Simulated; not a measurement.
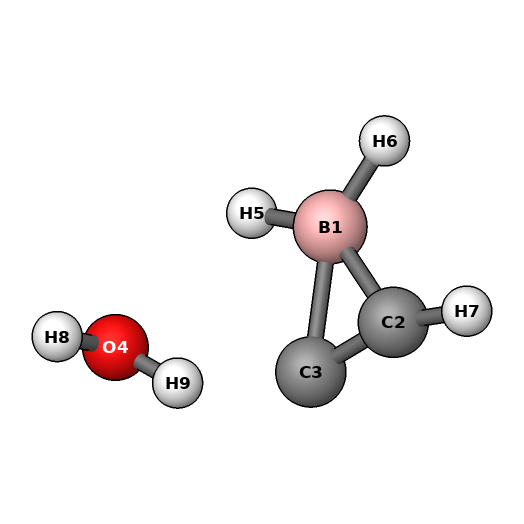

The questions are on Mulliken charges. The computed structure is the end point of a PBE-D4/def2-SVP optimisation. No frequency run is at hand to confirm it as a minimum. Method: RKS PBE-D4/def2-SVP.

Q: Which atom carries the highest charge (most positive or least negative)?

A: H9 (0.15 e).

Q: And the lowest?

A: O4 (−0.28 e).

Give the Mulliken charges atom by atom.

| atom | value (e) |
| --- | --- |
| B1 | −0.18 |
| C2 | 0.06 |
| C3 | −0.12 |
| O4 | −0.28 |
| H5 | 0.09 |
| H6 | 0.06 |
| H7 | 0.08 |
| H8 | 0.14 |
| H9 | 0.15 |

Mulliken values depend strongly on the basis set and can even reverse the polarity of a bond.

Time and hardware: a run of the calculation behind this (9 atoms in its input) took 76 s (wall time) on 2 threads of Intel Xeon Platinum 8259CL. The host was shared, and the program was a development build.
